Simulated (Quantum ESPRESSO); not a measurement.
# The (110) face of zinc-blende GaP (10-atom slab): surface electronic structure, part 5 of 5

Wanted: the bands by layer, the work function or ionisation potential, and valence spectra of the (110) face of zinc-blende GaP (10-atom slab).

Quantum ESPRESSO 7.5; DFT, PBEsol, plane waves, ultrasoft GBRV pseudopotentials, scalar-relativistic.

So far, gap on the k-mesh (eV): step 3 (self-consistent run) 0.895.

**6. Bands by layer (continued)**

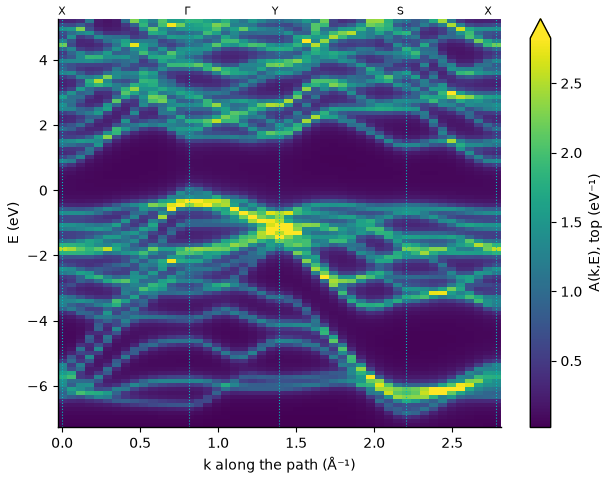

A(k,E), top over k along the path and E. Zero: valence-band maximum.

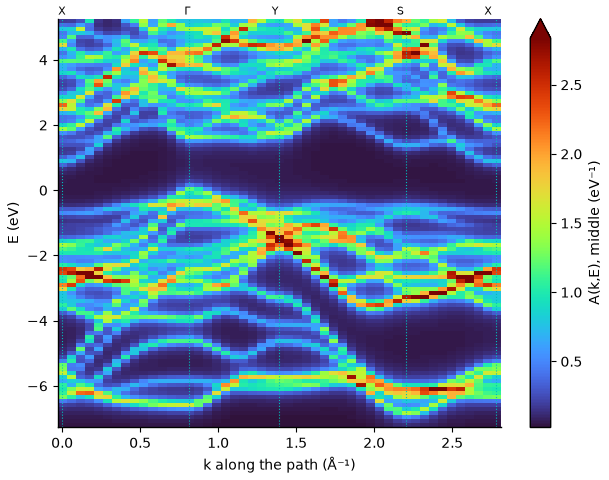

A(k,E), middle over k along the path and E. Zero: valence-band maximum.

Peaks of A(k,E) at the labelled points: for each region the eleven nearest the zero at most, each over 6 % of that point's highest, and the highest may be left out; weight and spread sum the levels within three half widths or 0.3 eV, so near peaks share levels. Peaks of the spectral function, the first 40 of 132 rows:

```csv
point,weight on,E (eV),A (1/eV),weight near the peak,rms spread of levels (eV)
X,total,-3.34,4.022,2,0.119
X,total,-2.96,3.831,1,0
X,total,-2.48,5.543,2,0.05
X,total,-1.82,6.312,3,0.099
X,total,-1.12,3.657,1,0
X,total,-0.68,3.498,1,0
X,total,0.9,3.381,1,0
X,total,1.46,3.553,1,0
X,total,1.9,3.592,1,0
X,total,2.64,5.054,3,0.153
X,total,2.88,4.09,2,0.119
X,top,-2.96,0.633,0.13,0
X,top,-2.46,1.445,0.505,0.05
X,top,-1.82,2.569,1.152,0.093
X,top,-1.12,1.719,0.484,0
X,top,-0.68,1.484,0.425,0
X,top,0.9,1.305,0.386,0
X,top,1.46,1.593,0.463,0
X,top,1.9,1.04,0.278,0
X,top,2.54,1.438,0.543,0.066
X,top,2.62,1.401,0.971,0.162
X,top,2.88,1.615,0.667,0.114
X,middle,-3.34,0.925,0.496,0.113
X,middle,-2.96,2.565,0.74,0
X,middle,-2.5,2.71,0.989,0.05
X,middle,-1.86,1.195,0.696,0.109
X,middle,-1.66,1.511,0.696,0.109
X,middle,-1.12,0.219,0.031,0
X,middle,-0.68,0.53,0.15,0
X,middle,0.9,0.77,0.229,0
X,middle,1.46,0.366,0.074,0
X,middle,1.9,1.511,0.444,0
X,middle,2.64,2.265,1.058,0.118
Γ,total,-2.76,3.978,2,0.146
Γ,total,-2.48,4.18,3,0.235
Γ,total,-2.2,4.276,2,0.142
Γ,total,-1.86,6.282,2,0.033
Γ,total,-1.02,3.623,1,0
Γ,total,-0.36,7.701,3,0.065
Γ,total,-0.02,3.959,2,0.156
```

States with weight above 0.08 nearest the zero at X of the zone, within the window kept, -6.8 to 5.3 eV (levels that the program groups as degenerate share a row):

```csv
E (eV),"weight, total","weight, top","weight, middle"
-2.52,1.00,0.23,0.55
-2.42,1.00,0.28,0.44
-1.89,1.00,0.39,0.21
-1.80,1.00,0.45,0.10
-1.65,1.00,0.31,0.39
-1.11,1.00,0.48,0.03
-0.67,1.00,0.42,0.15
0.90,1.00,0.39,0.23
1.46,1.00,0.46,0.07
1.91,1.00,0.28,0.44
```

States with weight above 0.08 nearest the zero at Γ of the zone, within the window kept, -6.8 to 5.3 eV (levels that the program groups as degenerate share a row):

```csv
E (eV),"weight, total","weight, top","weight, middle"
-1.89,1.00,0.45,0.10
-1.82,1.00,0.40,0.20
-1.01,1.00,0.32,0.37
-0.47,1.00,0.36,0.28
-0.36,1.00,0.36,0.28
-0.31,1.00,0.45,0.11
0.00,1.00,0.31,0.38
1.64,1.00,0.30,0.39
1.85,1.00,0.39,0.23
2.13,1.00,0.46,0.07
```

States with weight above 0.08 nearest the zero at Y of the zone, within the window kept, -6.8 to 5.3 eV (levels that the program groups as degenerate share a row):

```csv
E (eV),"weight, total","weight, top","weight, middle"
-1.55,1.00,0.22,0.56
-1.47,1.00,0.31,0.38
-1.45,1.00,0.30,0.39
-1.24,1.00,0.43,0.14
-1.18,1.00,0.38,0.23
-1.09,1.00,0.47,0.06
-0.94,1.00,0.36,0.29
-0.74,1.00,0.43,0.15
-0.73,1.00,0.33,0.34
1.68,1.00,0.37,0.25
```

States with weight above 0.08 nearest the zero at S of the zone, within the window kept, -6.8 to 5.3 eV (levels that the program groups as degenerate share a row):

```csv
E (eV),"weight, total","weight, top","weight, middle"
-2.68,1.00,0.25,0.50
-2.02,1.00,0.34,0.32
-1.83,1.00,0.33,0.34
-1.73,1.00,0.45,0.10
-1.41,1.00,0.44,0.12
-0.71,1.00,0.37,0.26
-0.52,1.00,0.40,0.21
1.38,1.00,0.40,0.21
2.52,1.00,0.44,0.11
2.76,1.00,0.33,0.34
```

**7. Results**

```yaml
ionisation_potential: 5.38 eV
electron_affinity_kohn_sham: 4.49 eV
states_held_at_the_top: -1.11 eV at X (48 % on each face)
```

In words: The valence top of the (110) face of zinc-blende GaP (10-atom slab) lies 5.38 eV below the vacuum and the lowest empty level 4.49 eV. The gap on the path is indirect, from Γ to X. 1 level of weight over 0.3 between −3.0 and 3.0 eV at the labelled points keeps to the outer layers (over 36 % in the top region, under 6 % in the middle), as surface states do (in so thin a slab a quantum-well level with a node in the middle can look the same); it lies at -1.11 eV (X). At 21.2 eV the valence spectrum has its highest listed peaks within 10.8 eV at 0.5 eV (P 3p), 1.7 eV (P 3p), 2.7 eV (P 3p) and 6.0 eV (P 3p). At 1486.7 eV the valence spectrum has its highest listed peaks within 13 eV at 0.6 eV (P 3p), 1.7 eV (mixed, P 3p leading), 2.8 eV (mixed, P 3p leading), 6.0 eV (Ga 4s) and 10.0 eV (P 3s), and the deeper Ga 3d line at 14.4 eV is higher still (without the spin–orbit splitting that a measurement shows). The shell named is the one with most of the intensity, cross sections included, not always the one with most states there. In the main run, from 1486.7 eV towards hard X-rays the Ga 4s share grows by 29 points, as its cross section falls more slowly with photon energy than those of the shells it gains on. Semilocal functionals put filled localised shells such as Ga 3d too near the top of the filled states. The slab's own atoms span 8.0 Å, so bulk bands appear as a few quantum-well levels, and states of the two faces can mix. The affinity uses the Kohn–Sham gap, which is too small, so the true affinity is lower and the true ionisation potential usually higher.

Wall times in the study that this comes from, which may hold more runs than are used here (PBEsol, GaP, 10 atoms, cutoff 544.2 eV), on shared hosts:

| program | run | k-mesh | hardware | wall time |
| --- | --- | --- | --- | --- |
| Quantum ESPRESSO's pw.x | relaxation of atoms (stopped at its time limit) | 6×4×1 | 4 MPI ranks of Arm Neoverse V2 | 26 min |
| Quantum ESPRESSO's pw.x | SCF | 8×6×1 | 4 MPI ranks of Arm Neoverse V2 | 3.3 min |
| Quantum ESPRESSO's pp.x and average.x | post-processing | 8×6×1 | 1 thread of Arm Neoverse V2 | 2.5 s |
| Quantum ESPRESSO's projwfc.x | projections | 8×6×1 | 4 MPI ranks of Arm Neoverse V2 | 2.6 s |
| Quantum ESPRESSO's pw.x | bands at fixed density | – | 4 MPI ranks of Arm Neoverse V2 | 7.7 min |

Each time is that of one step. Some steps read the files of earlier runs, which need not all be listed here.

[Logs are printed without paths, hosts, clocks, repeated set-up lines and the standing remarks that a program may print on its own settings, such as how far it seeks lower states.]

[Hosts, paths, dates, database ids (printed as entryN), source tags and the programs' standing remarks are cut or masked in the printed files.]

[Maps of the electrostatic potential energy from the unnamed code leave out the sawtooth potential of an applied field or a dipole correction, so their vacuum need not be flat; work functions include it.]
